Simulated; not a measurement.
# Run report: C2H5OS (charge +1), nudged elastic band

System: C2H5OS, charge +1.
Method: UKS PBE-D4/def2-SVP.

It belongs to a series of runs on one base structure; here: band between the two ends.

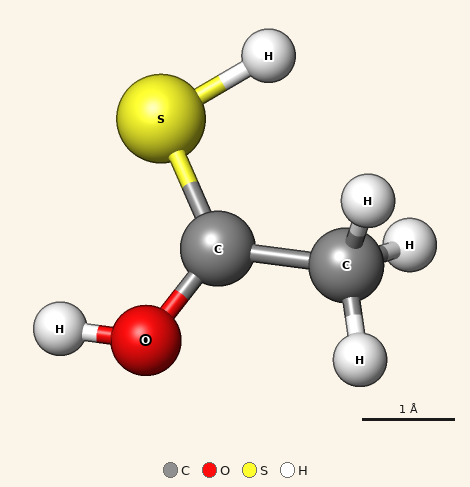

The input geometry (ball-and-stick view, seen at a tilt). Bond lengths as drawn: C–C 1.48 Å, C–H 1.11 Å, C–O 1.30 Å, C–S 1.72 Å, H–O 0.99 Å and H–S 1.37 Å.

## The input
```yaml
crystal:
  periodic: [false, false, false]
  atoms:
    - { symbol: C, position_ang: [0.213921, 0.804788, -0.631205] }
    - { symbol: C, position_ang: [0.018341, -0.460936, 0.114274] }
    - { symbol: O, position_ang: [0.55804, -1.516015, -0.414216] }
    - { symbol: S, position_ang: [-0.845358, -0.601961, 1.591204] }
    - { symbol: H, position_ang: [0.830165, 1.505838, -0.025752] }
    - { symbol: H, position_ang: [-0.758721, 1.305095, -0.821002] }
    - { symbol: H, position_ang: [0.728978, 0.59964, -1.587871] }
    - { symbol: H, position_ang: [0.43227, -2.357152, 0.089014] }
    - { symbol: H, position_ang: [-1.177646, 0.720704, 1.685564] }
total_charge: 1
magnetization:
  spin_polarized: true
basis:
  gaussian: { orbitals: def2-SVP }
hamiltonian:
  xc: pbe
  dispersion: d4
neb:
  order_check: false
  images: 5
  f_tol: 0.05
  max_iterations: 60
  final_atoms:
    - { symbol: C, position_ang: [0.21330887, 0.81709647, -0.61354947] }
    - { symbol: C, position_ang: [0.01805824, -0.44913807, 0.12748964] }
    - { symbol: O, position_ang: [0.70898052, -1.45983741, -0.30899358] }
    - { symbol: S, position_ang: [-0.99607192, -0.65067029, 1.49467806] }
    - { symbol: H, position_ang: [1.19653922, 1.24479024, -0.30612914] }
    - { symbol: H, position_ang: [-0.5761399, 1.563939, -0.42177097] }
    - { symbol: H, position_ang: [0.29354123, 0.5963225, -1.69816724] }
    - { symbol: H, position_ang: [0.60150769, -2.29649205, 0.20376688] }
    - { symbol: H, position_ang: [-1.45973394, 0.6339906, 1.52268582] }
  initial_path:
    images:
      - { positions_ang: [[0.213921, 0.804788, -0.631205], [0.018341, -0.460936, 0.114274], [0.55804, -1.516015, -0.414216], [-0.845358, -0.601961, 1.591204], [0.830165, 1.505838, -0.025752], [-0.758721, 1.305095, -0.821002], [0.728978, 0.59964, -1.587871], [0.43227, -2.357152, 0.089014], [-1.177646, 0.720704, 1.685564]] }
      - { positions_ang: [[0.18906067, 0.81191936, -0.59084058], [0.00091743, -0.45645452, 0.14425028], [0.53554798, -1.50584158, -0.38548278], [-0.8568395, -0.59293746, 1.61913224], [0.799468, 1.51117576, 0.01056007], [-0.77889058, 1.30774153, -0.77952612], [0.70173698, 0.61704241, -1.54472832], [0.42035715, -2.35272773, 0.10196596], [-1.01136814, 0.66008323, 1.42467925]] }
      - { positions_ang: [[0.16420034, 0.81905071, -0.55047616], [-0.01650614, -0.45197303, 0.17422657], [0.51305597, -1.49566815, -0.35674956], [-0.86832101, -0.58391391, 1.64706048], [0.76877101, 1.51651352, 0.04687214], [-0.79906015, 1.31038806, -0.73805025], [0.67449597, 0.63444481, -1.50158565], [0.4084443, -2.34830346, 0.11491791], [-0.84509029, 0.59946246, 1.16379451]] }
      - { positions_ang: [[0.13934001, 0.82618207, -0.51011174], [-0.03392972, -0.44749155, 0.20420285], [0.49056395, -1.48549473, -0.32801634], [-0.87980251, -0.57489037, 1.67498872], [0.73807401, 1.52185128, 0.08318421], [-0.81922973, 1.31303459, -0.69657437], [0.64725495, 0.65184722, -1.45844297], [0.39653146, -2.34387919, 0.12786987], [-0.67881243, 0.53884168, 0.90290976]] }
      - { positions_ang: [[0.16399629, 0.82315354, -0.54459098], [-0.0166004, -0.44804039, 0.17863178], [0.56336948, -1.47694229, -0.32167542], [-0.91855898, -0.60015034, 1.61488517], [0.89089575, 1.4294976, -0.04658691], [-0.73819978, 1.39666939, -0.60497324], [0.52935038, 0.63333898, -1.53835106], [0.46485687, -2.32808348, 0.15316887], [-0.9391196, 0.57055799, 1.10950178]] }
      - { positions_ang: [[0.18865258, 0.82012501, -0.57907023], [0.00072892, -0.44858923, 0.15306071], [0.636175, -1.46838985, -0.3153345], [-0.95731545, -0.62541031, 1.55478162], [1.04371748, 1.33714392, -0.17635802], [-0.65716984, 1.48030419, -0.51337211], [0.4114458, 0.61483074, -1.61825915], [0.53318228, -2.31228776, 0.17846788], [-1.19942677, 0.60227429, 1.3160938]] }
      - { positions_ang: [[0.21330887, 0.81709647, -0.61354947], [0.01805824, -0.44913807, 0.12748964], [0.70898052, -1.45983741, -0.30899358], [-0.99607192, -0.65067029, 1.49467806], [1.19653922, 1.24479024, -0.30612914], [-0.5761399, 1.563939, -0.42177097], [0.29354123, 0.5963225, -1.69816724], [0.60150769, -2.29649205, 0.20376688], [-1.45973394, 0.6339906, 1.52268582]] }
```

Run as:
```bash
dft run input.yaml --threads 2 --pin off --max-ram 3072MiB --backend cpu --events-out ev --progress --plain --runs-dir out
```

## The program's output
```
Engine: dft, aarch64-unknown-linux-gnu
Functional definition: PBE
  parameter kappa = 0.804
  parameter beta = 0.06672455060314922
  exchange = pbe_x(kappa = kappa, mu = beta*pi^2/3)
  correlation = pbe_c(beta = beta)
954 factors; their error is unknown
mean field evaluation 1: about -14990.7215 eV, gradient 7.0e1 eV
mean field evaluation 2: about -14812.1856 eV, gradient 1.7e2 eV
mean field evaluation 4: about -15010.0664 eV, gradient 3.3e1 eV
mean field evaluation 8: about -15014.3089 eV, gradient 1.4e-1 eV
mean field evaluation 16: about -15014.2612 eV, gradient 1.2e-3 eV
mean field -15014.26121617 eV, -551.7639226626 hartree, gradient 3.0e-5 eV, S^2 0.000000; 0 other end points of the search recorded, 0 dependent functions left out
the calculation of the forces begins
reference -15014.26124406 eV, -551.7639236874 hartree; 20, 20 occupied and 65, 65 virtual orbitals, 954 factors
954 factors; their error is unknown
mean field evaluation 32: about -15014.2661 eV, gradient 6.8e-3 eV
mean field -15014.26609793 eV, -551.7641020639 hartree, gradient 3.1e-5 eV, S^2 0.000000; 0 other end points of the search recorded, 0 dependent functions left out
[... from here on the field's lines of each further geometry are left out, up to the last ...]
NEB iter   1: max|band force component| = 3.394e0 eV/Å  barrier→ = 2.1150 eV  barrier← = 2.1197 eV  Δτ_max = 0.1969 Å  (218 SCF iters)
NEB iter   2: max|band force component| = 2.163e0 eV/Å  barrier→ = 1.3457 eV  barrier← = 1.3504 eV  Δτ_max = 0.1965 Å  (162 SCF iters)
NEB iter   3: max|band force component| = 1.037e0 eV/Å  barrier→ = 0.6417 eV  barrier← = 0.6464 eV  Δτ_max = 0.1956 Å  (155 SCF iters)
NEB iter   4: max|band force component| = 8.327e-1 eV/Å  barrier→ = 0.2788 eV  barrier← = 0.2835 eV  Δτ_max = 0.1986 Å  (154 SCF iters)
NEB iter   5: max|band force component| = 9.318e-1 eV/Å  barrier→ = 0.1097 eV  barrier← = 0.1143 eV  Δτ_max = 0.0993 Å  (154 SCF iters)
NEB iter   6: max|band force component| = 8.884e-1 eV/Å  barrier→ = 0.0509 eV  barrier← = 0.0555 eV  Δτ_max = 0.1984 Å  (148 SCF iters)
NEB iter   7: max|band force component| = 3.102e-1 eV/Å  barrier→ = 0.0020 eV  barrier← = 0.0066 eV  CI = image 4  Δτ_max = 0.0332 Å  (155 SCF iters)
NEB iter   8: max|band force component| = 1.137e-1 eV/Å  barrier→ = -0.0007 eV  barrier← = 0.0039 eV  CI = image 1  Δτ_max = 0.0192 Å  (157 SCF iters)
the calculation of the forces begins
reference -15014.26573230 eV, -551.7640886272 hartree; 20, 20 occupied and 65, 65 virtual orbitals, 954 factors
954 factors; their error is unknown
mean field evaluation 512: about -15014.2619 eV, gradient 1.1e-3 eV
mean field -15014.26188715 eV, -551.7639473207 hartree, gradient 1.3e-5 eV, S^2 0.000000; 1 other end points of the search recorded, 0 dependent functions left out
the calculation of the forces begins
reference -15014.26191491 eV, -551.7639483405 hartree; 20, 20 occupied and 65, 65 virtual orbitals, 954 factors
NEB iter   9: max|band force component| = 3.658e-2 eV/Å  barrier→ = -0.0006 eV  barrier← = 0.0040 eV  CI = image 1  Δτ_max = 0.0000 Å  (324 SCF iters)
```

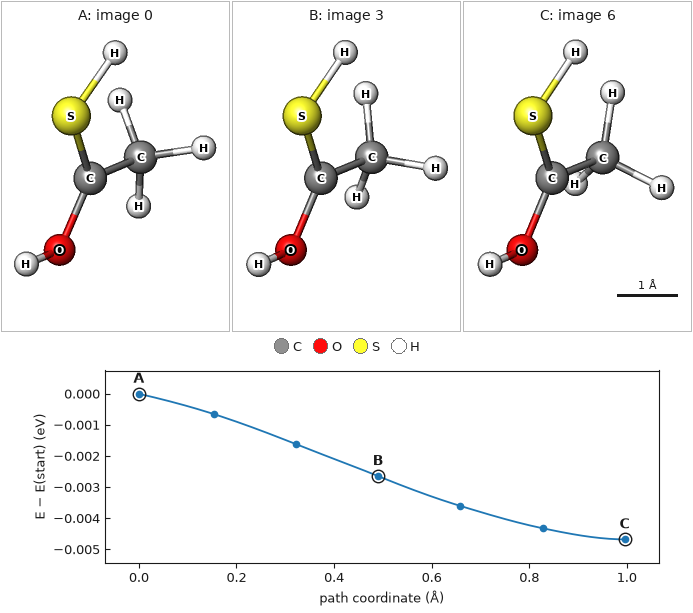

Images of the last band (counted from 0; ball-and-stick, seen at a tilt) above the energy along the path; the line is a cubic interpolation that uses the forces. No image lies above both ends; the end is 0.005 eV below the start. The path is 1.00 Å long. The band converged in 9 iterations.

```
Total energy: -15014.40221049 eV, -551.7691041080 hartree
Atom 0 at     0.216004     0.805440    -0.630378 Å, force     0.001408    -0.004175     0.000650 eV/Å
Atom 1 at     0.014429    -0.460463     0.112451 Å, force    -0.007069     0.004305     0.008452 eV/Å
Atom 2 at     0.580345    -1.510545    -0.398443 Å, force     0.010714    -0.004257    -0.004784 eV/Å
Atom 3 at    -0.876617    -0.608013     1.572506 Å, force     0.001274     0.004878    -0.005968 eV/Å
Atom 4 at     0.898597     1.466322    -0.049772 Å, force     0.000388    -0.002280    -0.000932 eV/Å
Atom 5 at    -0.739145     1.353036    -0.761187 Å, force     0.000057     0.002790     0.001517 eV/Å
Atom 6 at     0.677013     0.592975    -1.612898 Å, force    -0.003554     0.000875    -0.000532 eV/Å
Atom 7 at     0.460440    -2.348215     0.111657 Å, force    -0.004405     0.003327     0.002815 eV/Å
Atom 8 at    -1.231078     0.709464     1.656073 Å, force     0.001185    -0.005464    -0.001216 eV/Å
Dipole moment:    -0.031477     0.120116     0.047018 e Å
this run last wrote the band of iteration 9 to [file]
```

## The last band as extended XYZ (Å, eV, eV/Å)
```
9
Properties=species:S:1:pos:R:3:forces:R:3 image=0 energy=-15014.40153
C     0.2139    0.8048   -0.6312    0.0045  -0.0003   0.0059
C     0.0183   -0.4609    0.1143   -0.0085   0.0006  -0.0092
O     0.5580   -1.5160   -0.4142    0.0063  -0.0066  -0.0064
S    -0.8454   -0.6020    1.5912    0.0027   0.0047  -0.0018
H     0.8302    1.5058   -0.0258   -0.0018  -0.0041  -0.0033
H    -0.7587    1.3051   -0.8210    0.0038  -0.0015   0.0016
H     0.7290    0.5996   -1.5879   -0.0027   0.0020   0.0016
H     0.4323   -2.3572    0.0890   -0.0042   0.0132   0.0097
H    -1.1776    0.7207    1.6856   -0.0002  -0.0080   0.0018
9
Properties=species:S:1:pos:R:3:forces:R:3 image=1 energy=-15014.40218
C     0.2160    0.8054   -0.6304    0.0014  -0.0042   0.0006
C     0.0144   -0.4605    0.1125   -0.0071   0.0043   0.0085
O     0.5803   -1.5105   -0.3984    0.0107  -0.0043  -0.0048
S    -0.8766   -0.6080    1.5725    0.0013   0.0049  -0.0060
H     0.8986    1.4663   -0.0498    0.0004  -0.0023  -0.0009
H    -0.7391    1.3530   -0.7612    0.0001   0.0028   0.0015
H     0.6770    0.5930   -1.6129   -0.0036   0.0009  -0.0005
H     0.4604   -2.3482    0.1117   -0.0044   0.0033   0.0028
H    -1.2311    0.7095    1.6561    0.0012  -0.0055  -0.0012
9
Properties=species:S:1:pos:R:3:forces:R:3 image=2 energy=-15014.40315
C     0.2180    0.8049   -0.6300   -0.0001  -0.0045   0.0041
C     0.0126   -0.4592    0.1146   -0.0100   0.0139   0.0052
O     0.6104   -1.5029   -0.3725    0.0104  -0.0124  -0.0115
S    -0.9125   -0.6108    1.5522   -0.0021  -0.0021   0.0006
H     0.9678    1.4228   -0.0844    0.0030   0.0004  -0.0028
H    -0.7141    1.3988   -0.7002    0.0019   0.0016   0.0026
H     0.6179    0.5844   -1.6376   -0.0023  -0.0014  -0.0005
H     0.4927   -2.3385    0.1414   -0.0007   0.0063   0.0046
H    -1.2926    0.7003    1.6165   -0.0001  -0.0018  -0.0022
9
Properties=species:S:1:pos:R:3:forces:R:3 image=3 energy=-15014.40418
C     0.2194    0.8051   -0.6267    0.0008  -0.0115  -0.0125
C     0.0114   -0.4578    0.1187    0.0001   0.0335  -0.0088
O     0.6424   -1.4927   -0.3454    0.0114  -0.0182  -0.0163
S    -0.9501   -0.6157    1.5300   -0.0022  -0.0273   0.0119
H     1.0313    1.3801   -0.1242    0.0101   0.0051   0.0085
H    -0.6858    1.4404   -0.6398   -0.0046   0.0076   0.0045
H     0.5565    0.5792   -1.6566   -0.0038  -0.0054  -0.0004
H     0.5276   -2.3270    0.1705   -0.0013  -0.0008   0.0107
H    -1.3526    0.6884    1.5735   -0.0105   0.0169   0.0023
9
Properties=species:S:1:pos:R:3:forces:R:3 image=4 energy=-15014.40514
C     0.2134    0.8088   -0.6273   -0.0303  -0.0191   0.0258
C     0.0136   -0.4549    0.1198   -0.0249   0.0367   0.0170
O     0.6606   -1.4831   -0.3377    0.0127  -0.0252  -0.0130
S    -0.9538   -0.6263    1.5270    0.0097   0.0047  -0.0183
H     1.0924    1.3342   -0.1863    0.0132   0.0044  -0.0057
H    -0.6580    1.4858   -0.5626    0.0069  -0.0026   0.0025
H     0.4593    0.5815   -1.6829    0.0078  -0.0048  -0.0030
H     0.5533   -2.3169    0.1810    0.0026   0.0095  -0.0008
H    -1.3809    0.6709    1.5690    0.0023  -0.0035  -0.0045
9
Properties=species:S:1:pos:R:3:forces:R:3 image=5 energy=-15014.40585
C     0.2127    0.8138   -0.6185   -0.0026  -0.0035   0.0103
C     0.0149   -0.4523    0.1230   -0.0218   0.0062   0.0235
O     0.6860   -1.4699   -0.3249    0.0144  -0.0096  -0.0222
S    -0.9783   -0.6411    1.5088    0.0130  -0.0051  -0.0165
H     1.1471    1.2901   -0.2393    0.0062   0.0026  -0.0019
H    -0.6200    1.5273   -0.4894   -0.0013   0.0010   0.0013
H     0.3799    0.5903   -1.6911    0.0009  -0.0022  -0.0059
H     0.5813   -2.3077    0.1871   -0.0048   0.0046   0.0112
H    -1.4236    0.6495    1.5444   -0.0040   0.0061   0.0002
9
Properties=species:S:1:pos:R:3:forces:R:3 image=6 energy=-15014.40621
C     0.2133    0.8171   -0.6135    0.0069   0.0021  -0.0006
C     0.0181   -0.4491    0.1275    0.0086  -0.0077  -0.0006
O     0.7090   -1.4598   -0.3090   -0.0130   0.0140   0.0073
S    -0.9961   -0.6507    1.4947   -0.0036   0.0078  -0.0035
H     1.1965    1.2448   -0.3061   -0.0083  -0.0014  -0.0049
H    -0.5761    1.5639   -0.4218    0.0051  -0.0036  -0.0035
H     0.2935    0.5963   -1.6982   -0.0023   0.0038   0.0063
H     0.6015   -2.2965    0.2038    0.0054  -0.0089  -0.0021
H    -1.4597    0.6340    1.5227    0.0013  -0.0062   0.0017
```

## Summary

| quantity | value |
| --- | --- |
| outcome | converged |
| highest image above the start | −0.001 eV |
| highest image above the end | 0.004 eV |
| hardware | 2 threads of Arm Neoverse V1, 24 GiB of memory available, shared host |
| wall time | 100 s (CPU time 3.2 min) |
| peak memory | 0.14 GiB |

## Notes

Whether the highest image is a saddle point, and of what order, was not checked.
